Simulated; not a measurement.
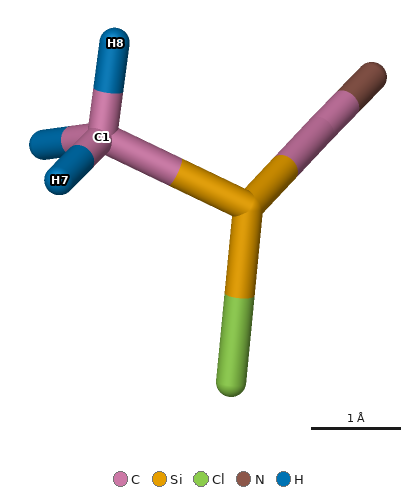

The starting structure (stick view, seen at a tilt; atoms are numbered from 1 in the order of the input). Bond lengths as drawn: Cl–Si 2.05 Å, C–H 1.09 Å, C–N 1.15 Å and C–Si 1.84 to 1.86 Å.

## Run report: C₂H₃ClNSi, geometry relaxation

The run: geometry relaxation of C₂H₃ClNSi, multiplicity 2, SMILES C[Si](Cl)C#N. Method and program: wB97X-V/def2-SVP, UKS.

The geometry comes from this level: PBE0-D4/def2-TZVP. Figures and captions count atoms from 1; the log counts them from 0 in places.

The program's output:
```
The last accepted step is kept in runs//last_step.txt (removed where the run ends without a failure and the disk answers)
Functional definition: wB97X-V
  name "wB97X-V"
  parameter omega = 0.3/bohr
  parameter cx = 0.167
  parameter cx1 = 0.603
  parameter cx2 = 1.194
  parameter css0 = 0.556
  parameter css1 = -0.257
  parameter cos0 = 1.219
  parameter cos1 = -1.850
  parameter b = 6.0
  parameter c = 0.01
  exchange = spin_sum(e_x_unif_sr(omega)*poly(b97_u_x, 1 - cx, cx1, cx2)) + cx*exact_x_sr(omega) + exact_x_lr(omega)
  correlation = spin_sum(e_c_pw_same_spin*poly(b97_u_same, css0, css1))
      + integral(e_c_pw_opposite_spin*poly(b97_u_opposite, cos0, cos1)) + vv10(b, c)
997 factors; integrals over basis functions are off by at most 3.6e-4 eV
323 factors; integrals over basis functions are off by at most 1.3e-6 eV
mean field evaluation 1: about -23994.6361 eV, gradient 3.1e1 eV
mean field evaluation 2: about -23994.0350 eV, gradient 3.6e1 eV
mean field evaluation 4: about -23999.6323 eV, gradient 1.7e0 eV
mean field evaluation 8: about -23999.6896 eV, gradient 1.7e-1 eV
mean field evaluation 16: about -23999.6902 eV, gradient 5.1e-4 eV
mean field -23999.69023843 eV, -881.9723486879 hartree, gradient 5.1e-5 eV, S^2 0.753031; 0 other end points of the search recorded, 0 dependent functions left out
the calculation of the forces begins
reference -23999.69023757 eV, -881.9723486564 hartree; 27, 26 occupied and 66, 67 virtual orbitals, 997 factors
relax step   1: F+E_penalty+E_count = -23999.69023843 eV  Δ(F+E_penalty+E_count) = +0.000e0 eV  max|allowed force component| = 8.193e-1 eV/Å  Δτ_max = 0.0000 Å  (36 SCF iters, accepted)
these checks for a lower state are left out or cut short: starts, cluster_reference, orbital_swaps, neighbouring_geometries, increment
997 factors; integrals over basis functions are off by at most 3.7e-4 eV
323 factors; integrals over basis functions are off by at most 1.4e-6 eV
mean field -23999.70572114 eV, -881.9729176672 hartree, gradient 2.6e-5 eV, S^2 0.753064; 0 other end points of the search recorded, 0 dependent functions left out
the calculation of the forces begins
reference -23999.70572028 eV, -881.9729176354 hartree; 27, 26 occupied and 66, 67 virtual orbitals, 997 factors
relax step   2: F+E_penalty+E_count = -23999.70572114 eV  Δ(F+E_penalty+E_count) = -1.548e-2 eV  max|allowed force component| = 2.741e-1 eV/Å  Δτ_max = 0.0172 Å  (40 SCF iters, accepted)
these checks for a lower state are left out or cut short: starts, cluster_reference, orbital_swaps, neighbouring_geometries, increment
997 factors; integrals over basis functions are off by at most 3.7e-4 eV
323 factors; integrals over basis functions are off by at most 1.4e-6 eV
mean field evaluation 32: about -23999.7074 eV, gradient 5.4e-5 eV
mean field -23999.70743239 eV, -881.9729805542 hartree, gradient 2.6e-5 eV, S^2 0.752953; 0 other end points of the search recorded, 0 dependent functions left out
the calculation of the forces begins
reference -23999.70743152 eV, -881.9729805223 hartree; 27, 26 occupied and 66, 67 virtual orbitals, 997 factors
relax step   3: F+E_penalty+E_count = -23999.70743239 eV  Δ(F+E_penalty+E_count) = -1.711e-3 eV  max|allowed force component| = 4.511e-2 eV/Å  Δτ_max = 0.0083 Å  (40 SCF iters, accepted)
these checks for a lower state are left out or cut short: starts, cluster_reference, orbital_swaps, neighbouring_geometries, increment
997 factors; integrals over basis functions are off by at most 3.7e-4 eV
323 factors; integrals over basis functions are off by at most 1.4e-6 eV
mean field -23999.70755907 eV, -881.9729852097 hartree, gradient 2.4e-5 eV, S^2 0.752924; 0 other end points of the search recorded, 0 dependent functions left out
the calculation of the forces begins
reference -23999.70755820 eV, -881.9729851778 hartree; 27, 26 occupied and 66, 67 virtual orbitals, 997 factors
relax step   4: F+E_penalty+E_count = -23999.70755907 eV  Δ(F+E_penalty+E_count) = -1.267e-4 eV  max|allowed force component| = 2.030e-2 eV/Å  Δτ_max = 0.0036 Å  (34 SCF iters, accepted)
these checks for a lower state are left out or cut short: starts, cluster_reference, orbital_swaps, neighbouring_geometries, increment
997 factors; integrals over basis functions are off by at most 3.8e-4 eV
323 factors; integrals over basis functions are off by at most 1.4e-6 eV
mean field -23999.70769227 eV, -881.9729901049 hartree, gradient 2.6e-5 eV, S^2 0.752889; 0 other end points of the search recorded, 0 dependent functions left out
the calculation of the forces begins
reference -23999.70769140 eV, -881.9729900730 hartree; 27, 26 occupied and 66, 67 virtual orbitals, 997 factors
relax step   5: F+E_penalty+E_count = -23999.70769227 eV  Δ(F+E_penalty+E_count) = -1.332e-4 eV  max|allowed force component| = 1.664e-2 eV/Å  Δτ_max = 0.0091 Å  (40 SCF iters, accepted)
these checks for a lower state are left out or cut short: starts, cluster_reference, orbital_swaps, neighbouring_geometries, increment
997 factors; integrals over basis functions are off by at most 3.8e-4 eV
323 factors; integrals over basis functions are off by at most 1.4e-6 eV
mean field -23999.70769671 eV, -881.9729902679 hartree, gradient 3.6e-5 eV, S^2 0.752886; 0 other end points of the search recorded, 0 dependent functions left out
the calculation of the forces begins
reference -23999.70769584 eV, -881.9729902360 hartree; 27, 26 occupied and 66, 67 virtual orbitals, 997 factors
relax step   6: F+E_penalty+E_count = -23999.70769671 eV  Δ(F+E_penalty+E_count) = -4.436e-6 eV  max|allowed force component| = 2.872e-3 eV/Å  Δτ_max = 0.0013 Å  (28 SCF iters, accepted)
997 factors; integrals over basis functions are off by at most 3.8e-4 eV
323 factors; integrals over basis functions are off by at most 1.4e-6 eV
mean field evaluation 64: about -23999.7077 eV, gradient 2.1e-2 eV
```

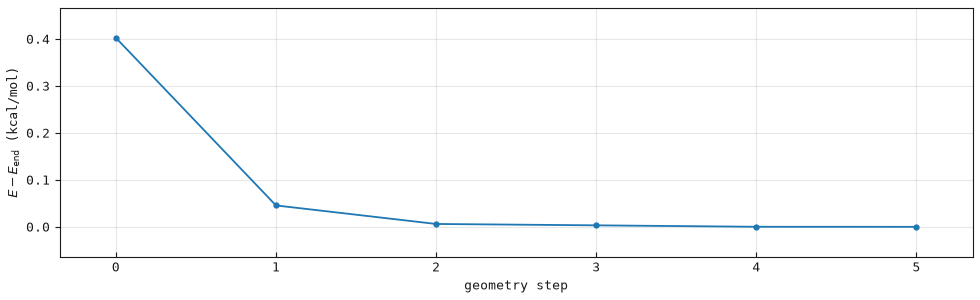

Progress of the relaxation, step by step (the first geometry is step 0 here and step 1 in the log).

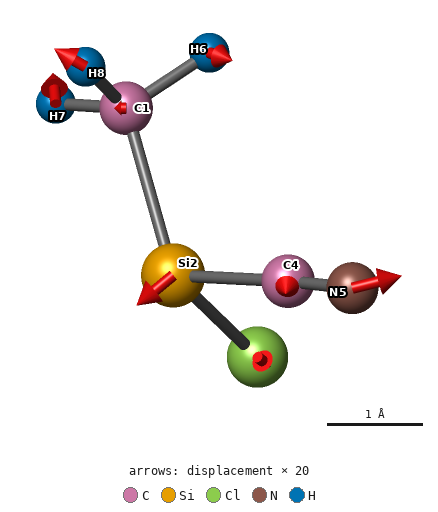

The starting structure with the displacements as red arrows, magnified 20 times (ball-and-stick view, seen at a tilt). The two geometries are laid on each other by the best rigid fit. The atom that moves furthest after the best rigid fit is N5 (0.027 Å). By element the largest moves are N 0.027 Å, Si 0.025 Å, H 0.024 Å, C 0.016 Å, Cl 0.014 Å. Among the contacts that change: Si2–C4 1.842 → 1.863 Å, Si2–Cl3 2.045 → 2.062 Å, C1–Si2 1.857 → 1.869 Å, C1–H6 1.093 → 1.103 Å. Over 5 geometry steps the energy falls by 0.40 kcal/mol. The largest force component goes from 0.82 to 0.0029 eV/Å. (Atoms are counted from 1 in the order of the input.)

```
mean field -23999.70769671 eV, -881.9729902679 hartree, gradient 3.6e-5 eV, S^2 0.752886; 1 other end points of the search recorded, 0 dependent functions left out
the calculation of the forces begins
reference -23999.70769584 eV, -881.9729902360 hartree; 27, 26 occupied and 66, 67 virtual orbitals, 997 factors
Total energy: -23999.70769584 eV, -881.9729902360 hartree
Atom 0 at    -0.713372    -0.542328     0.787888 Å, force     0.000507    -0.001392    -0.000139 eV/Å
Atom 1 at     0.601405     0.668227     0.240426 Å, force    -0.000696     0.000504     0.001439 eV/Å
Atom 2 at     2.496117    -0.098756     0.514586 Å, force    -0.001050    -0.000244    -0.000192 eV/Å
Atom 3 at     0.402602     1.002644    -1.581690 Å, force     0.001837    -0.000633     0.002872 eV/Å
Atom 4 at     0.246804     1.284168    -2.696786 Å, force    -0.001519     0.000282    -0.002541 eV/Å
Atom 5 at    -0.597647    -1.488072     0.231277 Å, force    -0.000186    -0.000397    -0.000496 eV/Å
Atom 6 at    -0.628936    -0.752487     1.865380 Å, force     0.001566     0.000823     0.000535 eV/Å
Atom 7 at    -1.714774    -0.130396     0.583219 Å, force    -0.000457     0.001057    -0.001478 eV/Å
Dipole moment:    -0.282797    -0.216917     0.671964 e Å
```

Trajectory as extended XYZ (Å, eV, eV/Å), 6 frames, from step=1 to step=6:
```
8
Properties=species:S:1:pos:R:3:forces:R:3 step=1 energy=-23999.69024
C    -0.7109   -0.5448    0.7826    0.1201   0.1025  -0.0586
Si    0.5988    0.6482    0.2254   -0.0955   0.2280   0.2811
Cl    2.4832   -0.0928    0.5128    0.3182  -0.1403   0.0509
C     0.4057    0.9893   -1.5744    0.0552  -0.1281   0.4162
N     0.2417    1.2984   -2.6743   -0.1114   0.2073  -0.8193
H    -0.6006   -1.4915    0.2468    0.0274  -0.3067  -0.1622
H    -0.6260   -0.7318    1.8540    0.0069  -0.0789   0.3488
H    -1.6997   -0.1320    0.5714   -0.3208   0.1161  -0.0569
8
Properties=species:S:1:pos:R:3:forces:R:3 step=2 energy=-23999.70572
C    -0.7118   -0.5439    0.7852   -0.0023   0.0057   0.0005
Si    0.5993    0.6593    0.2307    0.1263   0.0164   0.1641
Cl    2.4976   -0.0994    0.5195   -0.0366   0.0100  -0.0121
C     0.4044    0.9949   -1.5811   -0.0421   0.0804  -0.2741
N     0.2404    1.2986   -2.6902    0.0216  -0.0447   0.0955
H    -0.5995   -1.4946    0.2417    0.0127  -0.0735  -0.0439
H    -0.6288   -0.7400    1.8630    0.0028  -0.0208   0.0844
H    -1.7094   -0.1318    0.5755   -0.0824   0.0266  -0.0144
8
Properties=species:S:1:pos:R:3:forces:R:3 step=3 energy=-23999.70743
C    -0.7128   -0.5437    0.7877   -0.0227  -0.0050   0.0036
Si    0.6005    0.6652    0.2355    0.0367  -0.0156   0.0297
Cl    2.4960   -0.0989    0.5176   -0.0114   0.0053  -0.0018
C     0.4062    0.9975   -1.5855   -0.0236   0.0356  -0.0451
N     0.2442    1.2950   -2.6959    0.0109  -0.0230   0.0186
H    -0.5993   -1.4932    0.2370    0.0049   0.0057  -0.0011
H    -0.6284   -0.7475    1.8666    0.0013   0.0017  -0.0051
H    -1.7141   -0.1315    0.5814    0.0038  -0.0047   0.0012
8
Properties=species:S:1:pos:R:3:forces:R:3 step=4 energy=-23999.70756
C    -0.7132   -0.5429    0.7875   -0.0036  -0.0026   0.0038
Si    0.6024    0.6658    0.2377    0.0022  -0.0060  -0.0046
Cl    2.4971   -0.0989    0.5185   -0.0042  -0.0005  -0.0021
C     0.4050    0.9979   -1.5851   -0.0073   0.0203   0.0106
N     0.2428    1.2920   -2.6961    0.0054  -0.0142  -0.0037
H    -0.5985   -1.4909    0.2343    0.0011   0.0043   0.0013
H    -0.6288   -0.7491    1.8659   -0.0006   0.0000  -0.0049
H    -1.7146   -0.1308    0.5816    0.0068  -0.0013  -0.0004
8
Properties=species:S:1:pos:R:3:forces:R:3 step=5 energy=-23999.70769
C    -0.7134   -0.5424    0.7879    0.0012   0.0024  -0.0016
Si    0.6009    0.6684    0.2404   -0.0050   0.0012   0.0001
Cl    2.4951   -0.0990    0.5148    0.0062  -0.0018   0.0007
C     0.4024    1.0025   -1.5817    0.0006   0.0056  -0.0166
N     0.2475    1.2843   -2.6970    0.0001  -0.0046   0.0149
H    -0.5977   -1.4879    0.2310   -0.0001  -0.0013   0.0002
H    -0.6276   -0.7524    1.8653   -0.0024  -0.0010   0.0009
H    -1.7149   -0.1305    0.5836   -0.0004  -0.0006   0.0014
8
Properties=species:S:1:pos:R:3:forces:R:3 step=6 energy=-23999.70770
C    -0.7134   -0.5423    0.7879    0.0005  -0.0014  -0.0001
Si    0.6014    0.6682    0.2404   -0.0007   0.0005   0.0014
Cl    2.4961   -0.0988    0.5146   -0.0010  -0.0002  -0.0002
C     0.4026    1.0026   -1.5817    0.0018  -0.0006   0.0029
N     0.2468    1.2842   -2.6968   -0.0015   0.0003  -0.0025
H    -0.5976   -1.4881    0.2313   -0.0002  -0.0004  -0.0005
H    -0.6289   -0.7525    1.8654    0.0016   0.0008   0.0005
H    -1.7148   -0.1304    0.5832   -0.0005   0.0011  -0.0015
```

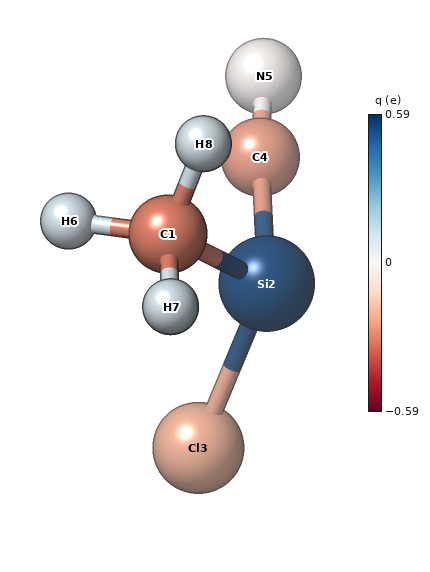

Mulliken charges, as the colour of each atom (ball-and-stick view, seen at an oblique angle; atoms are numbered from 1 in the order of the input). By element: C −0.30 to −0.28, Si +0.56, Cl −0.23, N −0.02 and H +0.08 to +0.10 e.

This output came from the following input.

The input:
```yaml
basis:
  gaussian: {orbitals: def2-SVP}
crystal:
  periodic: [false, false, false]
  atoms:
    - symbol: C
      position_ang: [-0.710900, -0.544800, 0.782600]
    - symbol: Si
      position_ang: [0.598800, 0.648200, 0.225400]
    - symbol: Cl
      position_ang: [2.483200, -0.092800, 0.512800]
    - symbol: C
      position_ang: [0.405700, 0.989300, -1.574400]
    - symbol: "N"
      position_ang: [0.241700, 1.298400, -2.674300]
    - symbol: H
      position_ang: [-0.600600, -1.491500, 0.246800]
    - symbol: H
      position_ang: [-0.626000, -0.731800, 1.854000]
    - symbol: H
      position_ang: [-1.699700, -0.132000, 0.571400]
relax: {}
magnetization: {spin_polarized: true, initial_magnetization: 1}
hamiltonian: {xc: {name: wB97X-V}}
```

Launch command:
```bash
dft run in.yaml --threads 1 --pin off --max-ram 3480MiB --events-out events.jsonl --progress --plain --runs-dir runs
```

Key numbers:

- outcome: converged
- total energy: −881.972990 hartree
- basis functions: 93
- largest force: 0.003 eV/Å
- ⟨S²⟩: 0.753
- SCF solution under orbital rotations: stable
- dipole moment: 3.65 D
- hardware: 1 thread of Arm Neoverse V1, 24 GiB of memory available, shared host
- wall time: 2.4 min
- peak memory: 0.42 GiB
